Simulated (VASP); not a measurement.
# FeSi2 (Linzhiite) with rev-vdW-DF2 + U: from relaxation to properties, part 3 of 10

What structure does FeSi2 (Linzhiite) take at this level, and what are its properties? The start is a cell from a database of measured crystal structures.

VASP 6.6.1, plane waves and PAW; the level of theory is named at each step.

Still holding for the runs below: A U on the itinerant d states of such a compound is hard to justify; it moves the bands at the Fermi level and favours large moments.

So far, pressure (GPa): step 2 (magnetic order: ferromagnetic) 12.1; step 3 (magnetic order: antiferromagnetic, q = (0, 0, 1/2)) 11.1.

### 4. Magnetic order: antiferromagnetic, q = (1/2, 1/2, 1/2)

Level of this step: rev-vdW-DF2, DFT+U (Fe d 5 eV), spin-polarised from an antiferromagnetic start; plane waves and PAW (Fe, Si) (VASP).

Next, a pattern with opposite moments, which needs a doubled cell; q is given in the reciprocal vectors of the primitive cell.

INCAR reads:

```
SYSTEM = FeSi2
PREC = Accurate
ENCUT = 400
EDIFF = 1E-06
NELM = 100
ISMEAR = 0
SIGMA = 0.05
LREAL = .FALSE.
ALGO = Normal
GGA = MK
AGGAC = 0
LUSE_VDW = .TRUE.
PARAM1 = 0.1234
PARAM2 = 0.711357
ZAB_VDW = -1.8867
LASPH = .TRUE.
NBANDS = 25
ISPIN = 2
MAGMOM = 3 -3 0 0 0 0
LDAU = .TRUE.
LDAUTYPE = 2
LDAUL = 2 -1
LDAUU = 5 0
LDAUJ = 0 0
LDAUPRINT = 1
LMAXMIX = 4
LORBIT = 11
LWAVE = .FALSE.
LCHARG = .FALSE.
KPAR = 8
ISIF = 2
```

POSCAR reads:

```
FeSi2
1.0
    5.3920000000      0.0000000000      0.0000000000
    2.6960000000      2.6960000000      0.0000000000
    2.6960000000      0.0000000000      5.1470000000
Fe Si
2 4
Direct
    0.0000000000      0.5000000000      0.0000000000
    0.5000000000      0.5000000000      0.0000000000
    0.8641500000      0.0000000000      0.2717000000
    0.3641500000      0.0000000000      0.2717000000
    0.6358500000      0.0000000000      0.7283000000
    0.1358500000      0.0000000000      0.7283000000
```

KPOINTS reads:

```
Automatic mesh
0
Gamma
8 8 8
0 0 0
```

PAW data sets: Fe and Si (PBE family, release 64).

Command:

```
> mpirun -np 8 vasp_std
```

The log of the run:

```text
[... set-up lines as in an earlier step ...]
 entering main loop
       N       E                     dE             d eps       ncg     rms          rms(c)
DAV:   1     0.176420880315E+03    0.17642E+03   -0.11049E+04  5900   0.106E+03
DAV:   2    -0.119457803395E+02   -0.18837E+03   -0.17555E+03  5903   0.258E+02
DAV:   3    -0.234757766042E+02   -0.11530E+02   -0.10912E+02  7806   0.764E+01
DAV:   4    -0.238724276862E+02   -0.39665E+00   -0.39411E+00  7397   0.135E+01
DAV:   5    -0.238883415937E+02   -0.15914E-01   -0.15902E-01  8416   0.260E+00    0.248E+01
DAV:   6    -0.266280364168E+02   -0.27397E+01   -0.32945E+01  8191   0.107E+02    0.212E+01
DAV:   7    -0.222109335018E+02    0.44171E+01   -0.17619E+01  7902   0.925E+01    0.871E+00
DAV:   8    -0.224852642380E+02   -0.27433E+00   -0.17646E+00  7827   0.812E+00    0.447E+00
DAV:   9    -0.225053175743E+02   -0.20053E-01   -0.22204E-01  9094   0.679E+00    0.142E+00
DAV:  10    -0.225623248970E+02   -0.57007E-01   -0.57374E-02 10203   0.308E+00    0.689E-01
DAV:  11    -0.225996543254E+02   -0.37329E-01   -0.35796E-02  9443   0.206E+00    0.333E-01
DAV:  12    -0.226058084101E+02   -0.61541E-02   -0.59896E-03  8815   0.101E+00    0.207E-01
DAV:  13    -0.226078504092E+02   -0.20420E-02   -0.18142E-03  9110   0.504E-01    0.892E-02
DAV:  14    -0.226084301171E+02   -0.57971E-03   -0.79528E-04  9393   0.315E-01    0.432E-02
DAV:  15    -0.226084868354E+02   -0.56718E-04   -0.97065E-05  8945   0.999E-02    0.236E-02
DAV:  16    -0.226085005361E+02   -0.13701E-04   -0.47861E-05  9681   0.858E-02    0.126E-02
DAV:  17    -0.226085043910E+02   -0.38548E-05   -0.83116E-06  7981   0.275E-02    0.379E-03
DAV:  18    -0.226085057673E+02   -0.13763E-05   -0.72466E-07  3735   0.114E-02    0.187E-03
DAV:  19    -0.226085059226E+02   -0.15533E-06   -0.27136E-07  3322   0.596E-03
   1 F= -.22608506E+02 E0= -.22608242E+02  d E =-.526903E-03  mag=    -0.0000
```

Wall time 2.4 min (8 MPI ranks of Intel Xeon 6975P-C (Granite Rapids), shared host); peak memory 4.5 GiB.

Parts of OUTCAR (step 4):

```text
  LATTYP: Found a body centered tetragonal cell.
 ALAT       =     3.8127197642
 C/A-ratio  =     2.6999099427

The static configuration has the point symmetry D_4h.

 Found     59 irreducible k-points:

   k-points           NKPTS =     59   k-points in BZ     NKDIM =     59   number of bands    NBANDS=     25

   dimension x,y,z NGX =    36 NGY =   28 NGZ =   40
   dimension x,y,z NGXF=    72 NGYF=   56 NGZF=   80

   ENCUT  =  400.0 eV  29.40 Ry    5.42 a.u.   8.79  6.22  9.48*2*pi/ulx,y,z

   NELECT =      32.0000    total number of electrons

atom =   1  type =  1  l = 2

 onsite density matrix

spin component  1

  0.8539 -0.0000 -0.0000 -0.0000 -0.0000
 -0.0000  0.8570  0.0000  0.0000 -0.0000
 -0.0000  0.0000  0.8628 -0.0000  0.0000
 -0.0000  0.0000 -0.0000  0.8570  0.0000
 -0.0000 -0.0000  0.0000  0.0000  0.8365

spin component  2

  0.7982 -0.0000  0.0000  0.0000  0.0000
 -0.0000  0.6720 -0.0000 -0.0000  0.0000
  0.0000 -0.0000  0.2845  0.0000  0.0000
  0.0000 -0.0000  0.0000  0.6720 -0.0000
  0.0000  0.0000  0.0000 -0.0000  0.1451

 occupancies and eigenvectors

  o =  0.1451  v =  0.0000  0.0000  0.0000  0.0000  0.0000  0.0000  0.0000 -0.0000 -0.0000  1.0000      0.0000  0.0000  0.0000  0.0000  0.0000  0.0000  0.0000  0.0000  0.0000  0.0000
  o =  0.2845  v =  0.0000  0.0000  0.0000  0.0000  0.0000  0.0000 -0.0000 -1.0000 -0.0000 -0.0000      0.0000  0.0000  0.0000  0.0000  0.0000  0.0000  0.0000  0.0000  0.0000  0.0000
  o =  0.6720  v =  0.0000  0.0000  0.0000  0.0000  0.0000  0.0000 -0.9995  0.0000  0.0301  0.0000      0.0000  0.0000  0.0000  0.0000  0.0000  0.0000  0.0000  0.0000  0.0000  0.0000
  o =  0.6720  v =  0.0000  0.0000  0.0000  0.0000  0.0000  0.0000  0.0301 -0.0000  0.9995  0.0000      0.0000  0.0000  0.0000  0.0000  0.0000  0.0000  0.0000  0.0000  0.0000  0.0000
  o =  0.7982  v =  0.0000  0.0000  0.0000  0.0000  0.0000  1.0000  0.0000  0.0000  0.0000  0.0000      0.0000  0.0000  0.0000  0.0000  0.0000  0.0000  0.0000  0.0000  0.0000  0.0000
  o =  0.8365  v =  0.0000  0.0000  0.0000  0.0000 -1.0000  0.0000  0.0000  0.0000  0.0000  0.0000      0.0000  0.0000  0.0000  0.0000  0.0000  0.0000  0.0000  0.0000  0.0000  0.0000
  o =  0.8539  v =  1.0000  0.0000  0.0000  0.0000  0.0000  0.0000  0.0000  0.0000  0.0000  0.0000      0.0000  0.0000  0.0000  0.0000  0.0000  0.0000  0.0000  0.0000  0.0000  0.0000
  o =  0.8570  v =  0.0000  0.9938  0.0000 -0.1115  0.0000  0.0000  0.0000  0.0000  0.0000  0.0000      0.0000  0.0000  0.0000  0.0000  0.0000  0.0000  0.0000  0.0000  0.0000  0.0000
  o =  0.8570  v =  0.0000 -0.1115  0.0000 -0.9938 -0.0000  0.0000  0.0000  0.0000  0.0000  0.0000      0.0000  0.0000  0.0000  0.0000  0.0000  0.0000  0.0000  0.0000  0.0000  0.0000
  o =  0.8628  v =  0.0000  0.0000 -1.0000 -0.0000 -0.0000  0.0000  0.0000  0.0000  0.0000  0.0000      0.0000  0.0000  0.0000  0.0000  0.0000  0.0000  0.0000  0.0000  0.0000  0.0000

atom =   2  type =  1  l = 2

 onsite density matrix

spin component  1

  0.7982 -0.0000  0.0000 -0.0000  0.0000
 -0.0000  0.6720 -0.0000 -0.0000  0.0000
  0.0000 -0.0000  0.2845  0.0000  0.0000
 -0.0000 -0.0000  0.0000  0.6720  0.0000
  0.0000  0.0000  0.0000  0.0000  0.1451

spin component  2

  0.8539  0.0000  0.0000  0.0000 -0.0000
  0.0000  0.8570 -0.0000  0.0000 -0.0000
  0.0000 -0.0000  0.8628 -0.0000  0.0000
  0.0000  0.0000 -0.0000  0.8570 -0.0000
 -0.0000 -0.0000  0.0000 -0.0000  0.8365

 occupancies and eigenvectors

  o =  0.1451  v =  0.0000 -0.0000  0.0000 -0.0000 -1.0000  0.0000  0.0000  0.0000  0.0000  0.0000      0.0000  0.0000  0.0000  0.0000  0.0000  0.0000  0.0000  0.0000  0.0000  0.0000
  o =  0.2845  v =  0.0000  0.0000  1.0000 -0.0000  0.0000  0.0000  0.0000  0.0000  0.0000  0.0000      0.0000  0.0000  0.0000  0.0000  0.0000  0.0000  0.0000  0.0000  0.0000  0.0000
  o =  0.6720  v =  0.0000 -0.8766  0.0000  0.4813  0.0000  0.0000  0.0000  0.0000  0.0000  0.0000      0.0000  0.0000  0.0000  0.0000  0.0000  0.0000  0.0000  0.0000  0.0000  0.0000
  o =  0.6720  v =  0.0000 -0.4813 -0.0000 -0.8766  0.0000  0.0000  0.0000  0.0000  0.0000  0.0000      0.0000  0.0000  0.0000  0.0000  0.0000  0.0000  0.0000  0.0000  0.0000  0.0000
  o =  0.7982  v =  1.0000  0.0000  0.0000  0.0000  0.0000  0.0000  0.0000  0.0000  0.0000  0.0000      0.0000  0.0000  0.0000  0.0000  0.0000  0.0000  0.0000  0.0000  0.0000  0.0000
  o =  0.8365  v =  0.0000  0.0000  0.0000  0.0000  0.0000  0.0000 -0.0000 -0.0000  0.0000 -1.0000      0.0000  0.0000  0.0000  0.0000  0.0000  0.0000  0.0000  0.0000  0.0000  0.0000
  o =  0.8539  v =  0.0000  0.0000  0.0000  0.0000  0.0000  1.0000  0.0000  0.0000  0.0000  0.0000      0.0000  0.0000  0.0000  0.0000  0.0000  0.0000  0.0000  0.0000  0.0000  0.0000
  o =  0.8570  v =  0.0000  0.0000  0.0000  0.0000  0.0000  0.0000  0.9922 -0.0000  0.1248 -0.0000      0.0000  0.0000  0.0000  0.0000  0.0000  0.0000  0.0000  0.0000  0.0000  0.0000
  o =  0.8570  v =  0.0000  0.0000  0.0000  0.0000  0.0000  0.0000 -0.1248  0.0000  0.9922  0.0000      0.0000  0.0000  0.0000  0.0000  0.0000  0.0000  0.0000  0.0000  0.0000  0.0000
  o =  0.8628  v =  0.0000  0.0000  0.0000  0.0000  0.0000  0.0000  0.0000  1.0000 -0.0000 -0.0000      0.0000  0.0000  0.0000  0.0000  0.0000  0.0000  0.0000  0.0000  0.0000  0.0000

 E-fermi :   9.9628

 spin component 1
 k-point     1 :       0.0000    0.0000    0.0000
  band No.  band energies     occupation
    ...
     11       6.5654      1.00000
     12       7.3132      1.00000
     13       7.3133      1.00000
     14       7.8552      1.00000
     15       9.6968      1.00000
     16       9.9644      0.48153
     17       9.9646      0.47989
     18      11.1154      0.00000
     19      11.5697      0.00000
     20      11.8545      0.00000
    ...

 k-point     2 :       0.1250    0.0000   -0.0000
  band No.  band energies     occupation
    ...
     12       7.2438      1.00000
     13       7.4097      1.00000
     14       7.7575      1.00000
     15       9.3793      1.00000
     16       9.8195      0.99997
     17      10.0811      0.00041
     18      11.3683      0.00000
     19      12.1076      0.00000
     20      12.3030      0.00000
     21      13.6362      0.00000
    ...

 k-point     3 :       0.2500    0.0000   -0.0000
  band No.  band energies     occupation
    ...
     12       7.1164      1.00000
     13       7.3781      1.00000
     14       7.7107      1.00000
     15       9.0179      1.00000
     16       9.8403      0.99974
     17      10.2738      0.00000
     18      10.9360      0.00000
     19      12.2588      0.00000
     20      12.6717      0.00000
     21      12.8763      0.00000
    ...

 k-point     4 :       0.3750    0.0000   -0.0000
  band No.  band energies     occupation
    ...
     13       7.2965      1.00000
     14       8.0271      1.00000
     15       9.1404      1.00000
     16       9.5357      1.00000
     17       9.7979      1.00000
     18      11.2679      0.00000
     19      11.5476      0.00000
     20      12.3656      0.00000
     21      12.4563      0.00000
     22      13.1268      0.00000
    ...

Total vdW correction in eV:      3.8496687

  Total        2.3758140      2.3758140      1.8739207      0.0000000     -0.0000000     -0.0000000
  in kB       50.8743734     50.8743734     40.1271077      0.0000000     -0.0000000     -0.0000000
  external PRESSURE =      47.2919515 kB  Pullay stress =       0.0000000 kB

  energy-cutoff  :      400.00
  volume of cell :       74.82
      direct lattice vectors                 reciprocal lattice vectors
     5.392000000  0.000000000  0.000000000     0.185459941 -0.185459941 -0.097143967
     2.696000000  2.696000000  0.000000000     0.000000000  0.370919881  0.000000000
     2.696000000  0.000000000  5.147000000     0.000000000  0.000000000  0.194287935

 POSITION                                       TOTAL-FORCE (eV/Angst)
 -----------------------------------------------------------------------------------
      1.34800      1.34800      0.00000         0.000000     -0.000000     -0.000000
      4.04400      1.34800      0.00000        -0.000000     -0.000000     -0.000000
      5.39200      0.00000      1.39844        -0.000000     -0.000000      0.427159
      2.69600      0.00000      1.39844        -0.000000      0.000000      0.427159
      5.39200      0.00000      3.74856         0.000000      0.000000     -0.427159
      2.69600      0.00000      3.74856         0.000000      0.000000     -0.427159
 -----------------------------------------------------------------------------------
    total drift:                                0.000000      0.000000     -0.000000

  FREE ENERGIE OF THE ION-ELECTRON SYSTEM (eV)
  ---------------------------------------------------
  free  energy   TOTEN  =       -22.6085059226 eV

  energy  without entropy=      -22.6079790192  energy(sigma->0) =      -22.60824247

Total vdW correction in eV:      3.8496659

 total charge
# of ion       s       p       d       tot
------------------------------------------
    1        0.458   0.691   6.794   7.943
    2        0.458   0.691   6.794   7.943
    3        0.732   0.896   0.000   1.628
    4        0.732   0.896   0.000   1.628
    5        0.732   0.896   0.000   1.628
    6        0.732   0.896   0.000   1.628
--------------------------------------------------
tot          3.844   4.967  13.588  22.399

 magnetization (x)
# of ion       s       p       d       tot
------------------------------------------
    1        0.019   0.046   1.693   1.758
    2       -0.019  -0.046  -1.693  -1.758
    3        0.000   0.000   0.000   0.000
    4        0.000   0.000   0.000   0.000
    5        0.000   0.000   0.000   0.000
    6        0.000   0.000   0.000   0.000
--------------------------------------------------
tot          0.000   0.000   0.000   0.000

[... 1 part as in an earlier step ...]

[... 6 further parts left out ...]
```

At this level the cell is under a pressure of 4.7 GPa, so at these settings it is away from equilibrium.

This step gave:

```
SCF cycles              : 19
irreducible k-points    : 59
free energy (TOTEN)     : -22.61 eV
energy at zero smearing : -22.61 eV
Fermi energy            : 9.963 eV
pressure                : 4.729 GPa
```

Spin moment in the PAW sphere by atom:

| atom | spin moment in the PAW sphere (μB) |
| --- | --- |
| Fe1 | 1.76 |
| Fe2 | -1.76 |
| Si3 | 0.00 |
| Si4 | 0.00 |
| Si5 | 0.00 |
| Si6 | 0.00 |

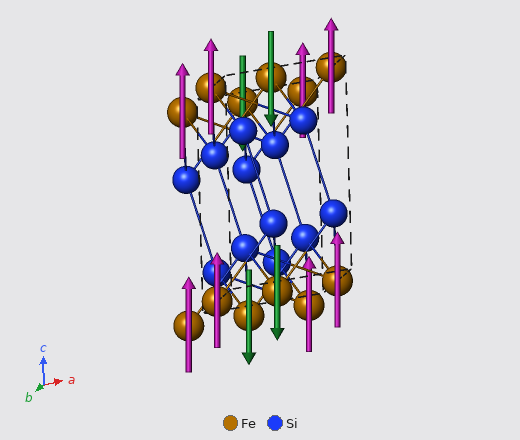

Spin moment in the PAW sphere as arrows, the longest 1.76 μB. Up and down stand for the sign. Arrows give size and sign along the axis of quantisation, drawn up and down the page. The two directions have two colours. 1×2×1 cells are drawn. Some periodic images of atoms are drawn too.

Force by atom:

| atom | x (eV/Å) | y (eV/Å) | z (eV/Å) | size |
| --- | --- | --- | --- | --- |
| Fe1 | 0.000 | 0.000 | 0.000 | 0.000 |
| Fe2 | 0.000 | 0.000 | 0.000 | 0.000 |
| Si3 | 0.000 | 0.000 | 0.427 | 0.427 |
| Si4 | 0.000 | 0.000 | 0.427 | 0.427 |
| Si5 | 0.000 | 0.000 | -0.427 | 0.427 |
| Si6 | 0.000 | 0.000 | -0.427 | 0.427 |

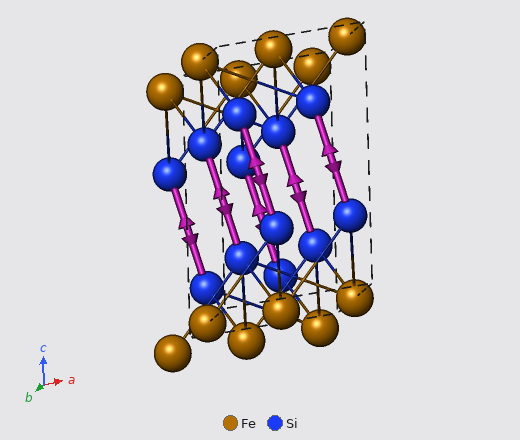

Force as arrows, the longest 0.427 eV/Å. 1×2×1 cells are drawn. Some periodic images of atoms are drawn too.

The energy lies -31.6 meV an atom from the first pattern. The run ends antiferromagnetic with a largest moment of 1.76 μB, and the mesh shows no gap.

(Continued in part 4 of 10.)

[Lines on the potential files, build, host, timing and source positions are cut from VASP's logs without a mark.]

[Logs are printed without paths, hosts, clocks, repeated set-up lines and the standing remarks that a program may print on its own settings, such as how far it seeks lower states.]

[Hosts, paths, dates, database ids (printed as entryN), source tags and the programs' standing remarks are cut or masked in the printed files.]

[A measured line is paired with the nearest computed mode of its activity, which favours agreement.]

[In band tables of VASP the shares of atoms and orbitals are scaled to a sum of 1 inside the atoms' spheres.]
